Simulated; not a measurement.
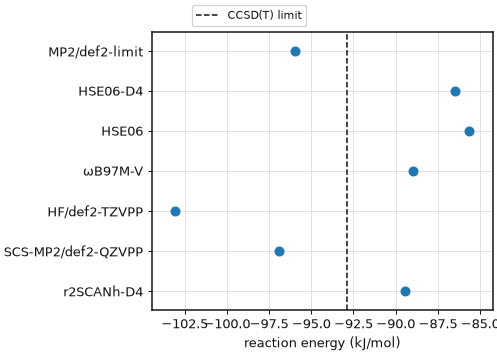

Electronic reaction energy of CH₅FOSi (OC[SiH2]F) + AlNH₄ ([NH2][AlH2]) → AlSiNH₅F (F[SiH2][NH][AlH2]) + CH₄O (CO) (SMILES in brackets) at several levels (functionals in def2-TZVPP unless a basis is named), isolated molecules at PBE0-D4 triple-zeta geometries, minima by their frequencies, no zero-point or thermal terms. The line is frozen-core CCSD(T) at the basis limit (MP2 extrapolated from triple and quadruple zeta, plus CCSD(T) less MP2 in a smaller set). No dispersion term is added to HSE06. The distance of SCS-MP2/def2-QZVPP to the limit includes basis error.

What do zero-point energy and temperature add?

Zero-point change 2.7 kJ/mol; at 298.15 K and 1 bar the CCSD(T) limit plus thermal terms gives an enthalpy of reaction of −90.0 and a free energy of −91.8 kJ/mol (harmonic PBE0-D4 modes, ideal gas).

Give the values.

| level | kJ/mol | less CCSD(T) limit |
| --- | --- | --- |
| MP2/def2-limit | −96.0 | −3.1 |
| HSE06-D4 | −86.5 | 6.4 |
| HSE06 | −85.7 | 7.2 |
| ωB97M-V | −89.0 | 3.9 |
| HF/def2-TZVPP | −103.0 | −10.2 |
| SCS-MP2/def2-QZVPP | −96.9 | −4.1 |
| r2SCANh-D4 | −89.5 | 3.4 |
| CCSD(T) limit | −92.9 | 0.0 |

Note: one conformer of each flexible molecule.
